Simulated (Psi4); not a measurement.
**C3H7Br (1-bromopropane) at CCSD/def2-SVP**

What is the energy change on altering one bond length of C3H7Br (1-bromopropane) at CCSD/def2-SVP? 

Program for the calculation: Psi4 1.11.

## 1. The system as given

C3H7Br has 11 atoms, charge 0, and is taken as a singlet. As SMILES, `CCCBr`. The coordinates come from a PBE0-D4/def2-TZVP relaxation. This is one conformer, not always the lowest.

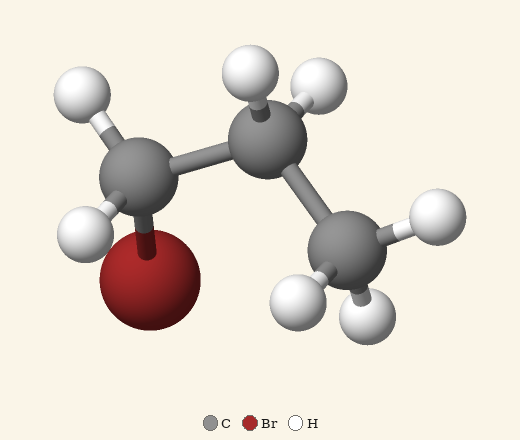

The structure, seen from a chosen angle (carbon grey, bromine red, hydrogen white).

## 2. A single-point energy at CCSD/def2-SVP

The input, c3h7br.xyz:

```xyz
11
C3H7Br
C     -0.555400     1.176300     0.174600
C     -0.232700    -0.258200     0.548300
C      0.751200    -0.933400    -0.376500
Br     0.042600    -1.165200    -2.181600
H     -1.020500     1.228900    -0.811600
H     -1.242800     1.621500     0.896400
H      0.349400     1.789900     0.151000
H     -1.148000    -0.854800     0.598800
H      0.212600    -0.288200     1.551000
H      1.664500    -0.352300    -0.499500
H      1.004600    -1.937400    -0.042700
```

The input, c3h7br_ase.py:

```python
import numpy as np
from ase.calculators.psi4 import Psi4
from ase.io import read

mol = read('c3h7br.xyz')
calc = Psi4(atoms=mol, method='ccsd', basis='def2-SVP', memory='1600MB', num_threads=1, charge=0, multiplicity=1, label='calc')
calc.psi4.set_options({'puream': True, 'e_convergence': 1e-09, 'd_convergence': 1e-08, 'scf_type': 'pk', 'num_frozen_docc': 12})
mol.calc = calc

print(f'energy: {mol.get_potential_energy():.6f} eV')
```

The run is started by

```bash
$ python c3h7br_ase.py
```

calc.dat:

```text
[...]
  Running in c1 symmetry.
[...]
  Nuclear repulsion =  245.542620113147109
[...]
  Multiplicity = 1
[...]
  Nalpha       = 30
  Nbeta        = 30
[...]
    Number of basis functions: 109
[...]
   @RHF iter   1: -2689.44659243070146   -1.86766e+00   9.97992e-03 ADIIS/DIIS
[...]
   @RHF iter  11: -2689.70028945619470   -8.64020e-12   6.26185e-09 DIIS
[...]
    Orbital Energies [Eh]
    ---------------------
    Doubly Occupied:
       1A   -489.951882     2A    -65.120526     3A    -58.492515
       4A    -58.491010     5A    -58.490990     6A    -11.291641
       7A    -11.242309     8A    -11.225708     9A     -9.812112
      10A     -7.428526    11A     -7.420023    12A     -7.419886
      13A     -3.170964    14A     -3.167223    15A     -3.167098
      16A     -3.157808    17A     -3.157805    18A     -1.094554
      19A     -1.000724    20A     -0.903782    21A     -0.797635
      22A     -0.646527    23A     -0.632812    24A     -0.585422
      25A     -0.528482    26A     -0.514897    27A     -0.501554
      28A     -0.464714    29A     -0.394462    30A     -0.392557
[...]
  @RHF Final Energy: -2689.70028945619470
   => Energetics <=
    Nuclear Repulsion Energy =            245.5426201131471089
    One-Electron Energy =               -4229.1535328920908796
    Two-Electron Energy =                1293.9106233227485063
    Total Energy =                      -2689.7002894561951507
[...]
 Multipole Moments:
 ------------------------------------------------------------------------------------
     Multipole            Electronic (a.u.)      Nuclear  (a.u.)        Total (a.u.)
 ------------------------------------------------------------------------------------
 L = 1.  Multiply by 2.5417464519 to convert [e a0] to [Debye]
 Dipole X            :          0.7231646           -0.4860635            0.2371011
 Dipole Y            :         -9.4031414            9.5610538            0.1579124
 Dipole Z            :        -16.7282903           17.5720119            0.8437216
 Magnitude           :                                                    0.8905164
[...]
      * MP2 total energy                      = -2690.367980825753875
[...]
      * CCSD total energy                     = -2690.411765090726021
```

Standard output:

```text
energy: -73209.833104 eV
```

Run time: 50 s. Hardware: 1 thread of Intel Xeon Platinum 8488C (Sapphire Rapids), shared host; peak memory 1 GiB.

## 3. The distorted shape, same level

The input, job.py:

```python
import psi4

psi4.set_memory(1600000000)
psi4.set_num_threads(1)
psi4.core.set_output_file('output.dat', False)

geom = psi4.geometry("""
0 1
C     -1.736112     1.986562     1.284390
C     -1.413412     0.552062     1.658090
C      0.751200    -0.933400    -0.376500
Br     0.042600    -1.165200    -2.181600
H     -2.201212     2.039162     0.298190
H     -2.423512     2.431762     2.006190
H     -0.831312     2.600162     1.260790
H     -2.328712    -0.044538     1.708590
H     -0.968112     0.522062     2.660790
H      1.664500    -0.352300    -0.499500
H      1.004600    -1.937400    -0.042700
symmetry c1
no_reorient
no_com
""")

psi4.set_options({
    'reference': 'rhf',
    'puream': True,
    'e_convergence': 1e-09,
    'd_convergence': 1e-08,
    'scf_type': 'pk',
    'num_frozen_docc': 12,
})

result = psi4.energy('ccsd/def2-SVP')
print('E =', round(result, 9))
```

The run is started by

```bash
$ python job.py
```

output.dat:

```text
[...]
  Running in c1 symmetry.
[...]
  Nuclear repulsion =  198.297705686487745
[...]
  Multiplicity = 1
[...]
  Nalpha       = 30
  Nbeta        = 30
[...]
    Number of basis functions: 109
[...]
   @RHF iter   1: -2689.18889061385653   -2.52221e+00   9.93179e-03 DIIS/ADIIS
[...]
   @RHF iter  14: -2689.45589826221794   -3.18323e-12   3.74702e-09 DIIS
[...]
    Orbital Energies [Eh]
    ---------------------
    Doubly Occupied:
       1A   -489.945042     2A    -65.113326     3A    -58.485295
       4A    -58.483892     5A    -58.483759     6A    -11.329374
       7A    -11.301802     8A    -11.256458     9A     -9.804634
      10A     -7.420785    11A     -7.412792    12A     -7.412170
      13A     -3.163296    14A     -3.160039    15A     -3.159199
      16A     -3.150473    17A     -3.150456    18A     -1.040989
      19A     -1.019915    20A     -0.847576    21A     -0.833417
      22A     -0.643295    23A     -0.598122    24A     -0.583708
      25A     -0.556990    26A     -0.526557    27A     -0.486873
      28A     -0.413841    29A     -0.381503    30A     -0.265721
[...]
  @RHF Final Energy: -2689.45589826221794
   => Energetics <=
    Nuclear Repulsion Energy =            198.2977056864877454
    One-Electron Energy =               -4134.6446051949751563
    Two-Electron Energy =                1246.8910012462695249
    Total Energy =                      -2689.4558982622174881
[...]
 Multipole Moments:
 ------------------------------------------------------------------------------------
     Multipole            Electronic (a.u.)      Nuclear  (a.u.)        Total (a.u.)
 ------------------------------------------------------------------------------------
 L = 1.  Multiply by 2.5417464519 to convert [e a0] to [Debye]
 Dipole X            :         35.4100446          -35.8721117           -0.4620670
 Dipole Y            :         49.6831484          -48.9283088            0.7548396
 Dipole Z            :        102.6309852         -101.2284145            1.4025708
 Magnitude           :                                                    1.6584612
[...]
      * MP2 total energy                      = -2690.165077316032693
[...]
      * CCSD total energy                     = -2690.219942035239910
```

Standard output:

```text
E = -2690.219942035
```

Wall time 60 s (1 thread of Intel Xeon Platinum 8488C (Sapphire Rapids), shared host); peak memory 1 GiB.

## 4. Summary of results

At CCSD/def2-SVP, 12 core orbitals frozen:

| quantity | value |
| --- | --- |
| first shape: total energy | -2690.41177 Eh |
| first shape: HOMO energy (Hartree–Fock orbitals) | -10.68 eV |
| first shape: LUMO energy (Hartree–Fock orbitals) | 4.25 eV |
| first shape: HOMO–LUMO gap (Hartree–Fock orbitals) | 14.93 eV |
| first shape: correlation energy (12 core orbitals frozen) | -711.5 mEh |
| first shape: T1 diagnostic | 0.007 |
| distorted shape: total energy | -2690.21994 Eh |
| distorted shape: HOMO energy (Hartree–Fock orbitals) | -7.23 eV |
| distorted shape: LUMO energy (Hartree–Fock orbitals) | -0.50 eV |
| distorted shape: HOMO–LUMO gap (Hartree–Fock orbitals) | 6.73 eV |
| distorted shape: correlation energy (12 core orbitals frozen) | -764.0 mEh |
| distorted shape: T1 diagnostic | 0.028 |
| energy change with the C2–C3 bond stretched from 1.510 to 3.321 Å | 5.220 eV |

**Reading.** One bond (distorted shape) is far stretched, which a spin-restricted single reference describes badly; a broken-symmetry solution may lie lower. With the C2–C3 bond stretched from 1.510 to 3.321 Å the energy rises by 5.22 eV (120 kcal/mol). The first shape isn't relaxed at this level, so the change isn't measured from a minimum. A restricted reference can't describe the breaking bond well at this length. The T1 diagnostic (distorted shape) of 0.028 is above the customary mark for such species, so a single reference may not serve.
